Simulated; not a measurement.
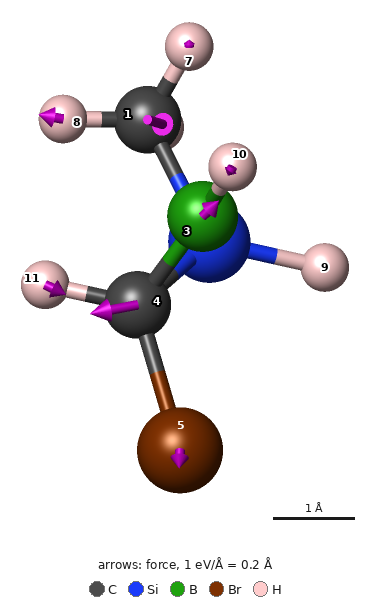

Starting geometry of C2H6BBrSi (coarse preliminary run) with the computed forces as purple arrows. The picture is a ball-and-stick view, seen from a free direction.

The start comes from a force field.

Computed with RKS PBE-D4/def2-SVP.

Input
```yaml
crystal:
  periodic: [false, false, false]
  atoms:
    - {symbol: C, position_ang: [-1.307200, 0.245600, 1.087000]}
    - {symbol: Si, position_ang: [-0.067900, 0.723300, -0.201600]}
    - {symbol: B, position_ang: [1.435600, -0.609000, 0.004500]}
    - {symbol: C, position_ang: [0.586600, -0.593600, -1.235900]}
    - {symbol: Br, position_ang: [1.403800, 0.009600, -2.850000]}
    - {symbol: H, position_ang: [-2.143800, 1.087000, 1.081100]}
    - {symbol: H, position_ang: [-0.855700, 0.236700, 2.081000]}
    - {symbol: H, position_ang: [-1.771600, -0.673200, 0.818700]}
    - {symbol: H, position_ang: [0.575700, 2.068400, -0.130800]}
    - {symbol: H, position_ang: [2.373000, -1.063500, 0.653000]}
    - {symbol: H, position_ang: [-0.163000, -1.488400, -1.286500]}
basis:
  gaussian: {orbitals: def2-SVP}
hamiltonian: {xc: pbe, dispersion: d4}
relax: {f_tol: 0.03, max_steps: 200}
```

Launched with:
```bash
dft run in.yaml --threads 4 --pin off --events-out ev --progress --plain --max-ram 10444MiB
```

> Is this structure relaxed? If not, where do the atoms go?

It isn't relaxed: the largest force vector, on C1, is 3.61 eV/Å. The final displacements have little in common with the starting forces (cosine between the two patterns 0.18). The atom that moves furthest after the best rigid fit is H10 (1.08 Å). Largest moves by element: H 1.08 Å, Si 0.96 Å, Br 0.78 Å, B 0.29 Å, C 0.18 Å. Among the contacts that change: Si2–Br5 3.113 → 3.938 Å, Si2–C4 1.798 → 2.214 Å, Si2–B3 2.019 → 1.918 Å, C1–H6 1.187 → 1.109 Å. Bond angles that change, for instance: Si2–C4–Br5 114.3° → 143.6°, C1–Si2–B3 104.9° → 130.8°, Si2–C4–H11 110.6° → 85.5°. Over 15 accepted moves (18 points after the start) the energy falls by 32.2 kcal/mol. The largest force component goes from 3.2 to 0.0064 eV/Å. The line search rejected the trial steps at points 7, 12, 16 of the run, counted from 0.

Timing: the run behind this (11 atoms in its input) took 14 s on 4 threads of AMD EPYC 9R45. The host was shared, so the time is rough. The program was a development build.
